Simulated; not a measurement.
# CH3Cl3OSi: what the fields show

```yaml
atoms:
  - { symbol: Si, position_ang: [0.1164, -0.0571, 0.0885] }
  - { symbol: Cl, position_ang: [0.3139, 0.2289, 2.2104] }
  - { symbol: Cl, position_ang: [1.9808, 0.2215, -0.8845] }
  - { symbol: Cl, position_ang: [-1.3301, 1.3622, -0.6296] }
  - { symbol: O, position_ang: [-0.3663, -1.6373, -0.2599] }
  - { symbol: C, position_ang: [-1.5817, -2.2539, 0.2297] }
  - { symbol: H, position_ang: [-1.5872, -2.2889, 1.3357] }
  - { symbol: H, position_ang: [-2.4734, -1.7070, -0.1313] }
  - { symbol: H, position_ang: [-1.5876, -3.2779, -0.1730] }
```

These are results of an electronic-structure code, RKS LDA/6-31G, not measurements.

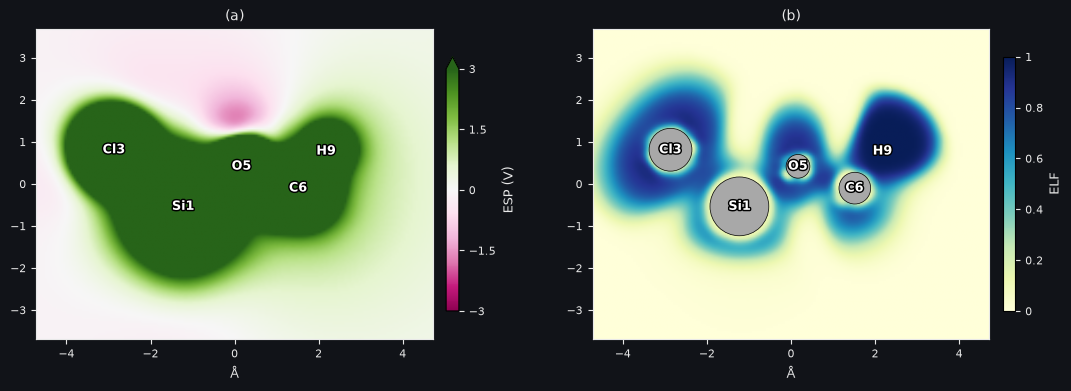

Figure 1. (a) molecular electrostatic potential; (b) ELF on the plane of atoms Si1, O5 and C6. Grey discs cover the atomic cores in the ELF map.

Read the bonding off the picture.

The plane passes through Si, Cl, O, C and H nuclei.
C–O (1.45 Å): the ELF peaks at about 0.85 between the atoms, as expected for a polar covalent bond.
Si–O (1.69 Å): the ELF peaks at about 0.85 between the atoms; a shared but strongly polarised pair.
Si–Cl (2.12 Å): the ELF peaks at about 0.80 between the atoms: a polar covalent bond.
C–H (1.10 Å): the ELF climbs to about 1 towards the hydrogen, as it does in any bond to H; a covalent bond by its length.
The ELF also peaks beside Cl3 and O5, away from the bonds: lone-pair regions.
In this plane, outside the dense part of the molecule, the potential is most negative (−1.7 V) near O5.

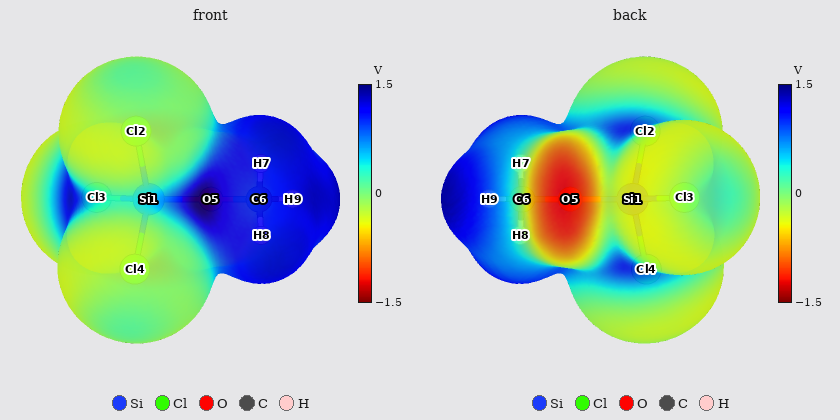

Figure 2. The molecular electrostatic potential painted on the density surface at 0.002 e/bohr³, seen from the front and from behind; the colour scale runs from red (negative) to blue (positive).

Describe the electrostatic potential map.

The most negative region (about −1.1 V) lies over O5, the most positive (about +1.4 V) over Si1, C6 and H9. Cl3 shows a σ-hole: about +0.2 V at the tip opposite its bond, against about −0.3 V on its flanks. O5 is a likely acceptor of a hydrogen bond.

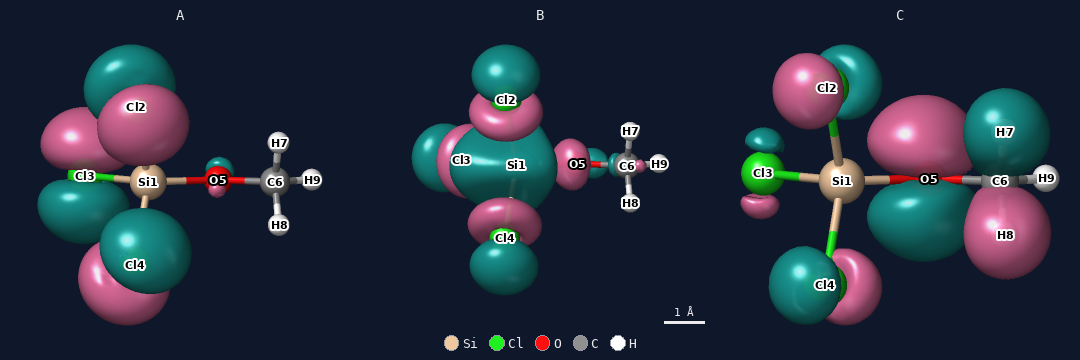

Figure 3. Three frontier orbitals at ±0.1 Å⁻³ᐟ² (teal and pink are the two phases), in no order.

Order the three orbitals by energy and name them.

A is the HOMO−1 (−8.24 eV). Its weight (Hirshfeld) is mainly on Cl2 (about 35 %), Cl4 (about 35 %) and Cl3 (about 30 %); largely a combination of lone pairs on Cl2, Cl4 and Cl3. C is the HOMO (−7.79 eV). It lies mainly on O5 (about 55 %), C6 (about 10 %), Cl2 (about 5 %) and Cl4 (about 5 %). B is the LUMO (−3.46 eV). Its weight (Hirshfeld) is mainly on Si1 (about 30 %), Cl3 (about 20 %), Cl2 (about 20 %), Cl4 (about 20 %) and O5 (about 5 %).

What is the HOMO–LUMO gap?

4.33 eV between the orbital energies.

Timing: the LDA/6-31G relaxation behind this (9 atoms in its input) took 48 s of wall time on one thread of Arm Neoverse V1, with a peak memory of 0.17 GiB. The command was `dft run input.yaml --threads 1 --pin off --max-ram 2048MiB --backend cpu --events-out ev --progress --plain --runs-dir out`. The host was shared, and the program was a development build.
